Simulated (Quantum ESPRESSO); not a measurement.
# Band gap under strain: 1T-ZrSSe monolayer

Runs of 1T-ZrSSe monolayer, by PBE in Quantum ESPRESSO; each point is a run of its own.

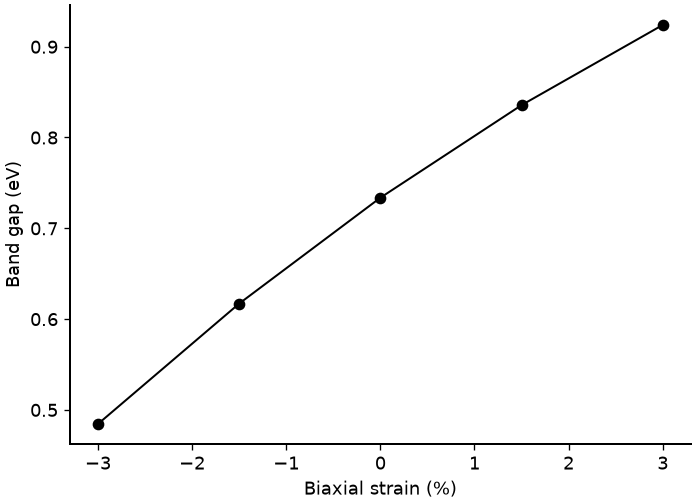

The gap is 0.73 eV in the starting cell, from which the strain counts, 0.48 eV at −3 % and 0.92 eV at +3 %. The gaps are taken between the mesh's k-points, so a finer mesh can make them a little smaller.

| Biaxial strain (%) | Band gap (eV) |
| --- | --- |
| −3 | 0.484 |
| −1.5 | 0.617 |
| 0 | 0.734 |
| 1.5 | 0.836 |
| 3 | 0.924 |

Unless a measurement is named, the values are calculated.

Run time: 7.7 min on 4 MPI ranks of Arm Neoverse V2, shared host (Quantum ESPRESSO, whole script of 5 runs, PBE, ZrSeS, k-mesh 12×12×1, cutoff 78 Ry).

[This study's Quantum ESPRESSO runs used version 7.5.]
